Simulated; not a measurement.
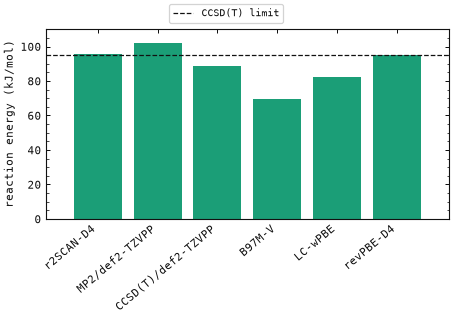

Electronic reaction energy of CH₆AlBTe (CB[Te][AlH2]) + H₂ ([H][H]) → CH₅BTe (CB[TeH]) + AlH₃ ([AlH3]) (SMILES in brackets) at several levels (functionals in def2-TZVPP unless a basis is named), isolated molecules at PBE0-D4 triple-zeta geometries, minima by their frequencies, no zero-point or thermal terms. The line is frozen-core CCSD(T) at the basis limit (MP2 extrapolated from triple and quadruple zeta, plus CCSD(T) less MP2 in a smaller set). No dispersion term is added to LC-wPBE. The distance of MP2/def2-TZVPP and CCSD(T)/def2-TZVPP to the limit includes basis error. Core potentials past Kr. The limit lies 6.4 kJ/mol from CCSD(T)/def2-TZVPP, so the line itself is uncertain by a part of that.

Which level comes closest to the line (CCSD(T) limit), and which misses most?

Closest revPBE-D4 (94.8 kJ/mol), against 95.0 kJ/mol; farthest B97M-V (69.8 kJ/mol).

Give the values.

| level | kJ/mol | less CCSD(T) limit |
| --- | --- | --- |
| r2SCAN-D4 | 95.8 | 0.8 |
| MP2/def2-TZVPP | 102.1 | 7.0 |
| CCSD(T)/def2-TZVPP | 88.6 | −6.4 |
| B97M-V | 69.8 | −25.2 |
| LC-wPBE | 82.5 | −12.5 |
| revPBE-D4 | 94.8 | −0.2 |
| CCSD(T) limit | 95.0 | 0.0 |

Note: outer-core shells are correlated without core-valence functions, which makes the correlated values less sure; spin-orbit coupling is left out, and with Te it can shift these values; one conformer of each flexible molecule.
